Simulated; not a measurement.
## Run report: C2H3Ge, single-point calculation

System: C2H3Ge, multiplicity 4, SMILES [C]#[C][GeH3].
Method: wB97X/def2-SVPD, UKS.

The run did not end well. The geometry is that of the parent species in another charge or spin state. The geometry comes from this level: PBE0-D4/def2-TZVP.

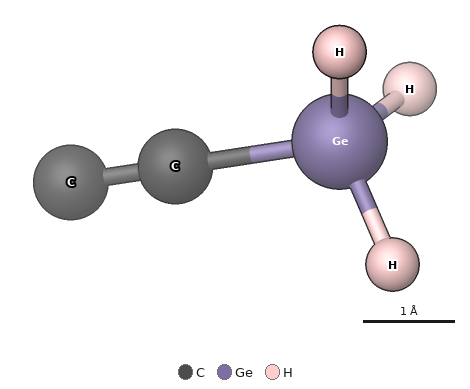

**Figure 1.** The input geometry (ball-and-stick view, seen at a tilt). Sticks mark near contacts. Bond lengths as drawn: C–C 1.21 Å, C–Ge 1.90 Å and Ge–H 1.53 Å.

### The input
```yaml
crystal:
  periodic: [false, false, false]
  atoms:
    - symbol: C
      position_ang: [1.063000, -1.993700, 1.127200]
    - symbol: C
      position_ang: [0.554800, -1.039400, 0.581600]
    - symbol: Ge
      position_ang: [-0.244200, 0.461100, -0.277700]
    - symbol: H
      position_ang: [-1.482100, -0.028100, -1.035900]
    - symbol: H
      position_ang: [0.783700, 1.059700, -1.242900]
    - symbol: H
      position_ang: [-0.633000, 1.476400, 0.801400]
basis:
  gaussian:
    orbitals: def2-SVPD
accuracy: high
magnetization:
  spin_polarized: true
  initial_magnetization: 3
hamiltonian:
  xc: {name: wB97X}
output:
  orbitals: {seedname: orbitals}
```

Hardware: 1 thread of Arm Neoverse V1, 24 GiB of memory available, shared host.

Launched with:
```bash
dft run input.yaml --threads 1 --pin off --max-ram 3480MiB --events-out events.jsonl --progress --plain --runs-dir runs
```

### Log
```
Functional definition: wB97X
  name "wB97X"
  parameter omega = 0.3/bohr
  parameter cx = 0.157706
  parameter cx1 = 0.726479
  parameter cx2 = 1.04760
  parameter cx3 = -5.70635
  parameter cx4 = 13.2794
  parameter css1 = -4.33879
  parameter css2 = 18.2308
  parameter css3 = -31.7430
  parameter css4 = 17.2901
  parameter cos1 = 2.37031
  parameter cos2 = -11.3995
  parameter cos3 = 6.58405
  parameter cos4 = -3.78132
  exchange = spin_sum(e_x_unif_sr(omega)*poly(b97_u_x, 1 - cx, cx1, cx2, cx3, cx4)) + cx*exact_x_sr(omega)
      + exact_x_lr(omega)
  correlation = spin_sum(e_c_pw_same_spin*poly(b97_u_same, 1, css1, css2, css3, css4))
      + integral(e_c_pw_opposite_spin*poly(b97_u_opposite, 1, cos1, cos2, cos3, cos4))
2013 factors; integrals over basis functions are off by at most 4.5e-9 eV
436 factors; integrals over basis functions are off by at most 1.7e-9 eV
mean field evaluation 1: about -58617.8429 eV, gradient 2.3e1 eV
mean field evaluation 2: about -58618.8874 eV, gradient 2.3e1 eV
mean field evaluation 4: about -58621.7189 eV, gradient 1.9e0 eV
mean field evaluation 8: about -58621.9075 eV, gradient 8.6e-1 eV
mean field evaluation 16: about -58622.3784 eV, gradient 6.8e-1 eV
```

### What the run reported

```json
{"quantity": "outcome", "value": "stopped at the time limit"}
{"quantity": "wall time", "value": "4.5 min"}
{"quantity": "peak memory", "value": "0.86 GiB"}
```

### Diagnosis

The run was cut off by its time limit, so the output is incomplete.
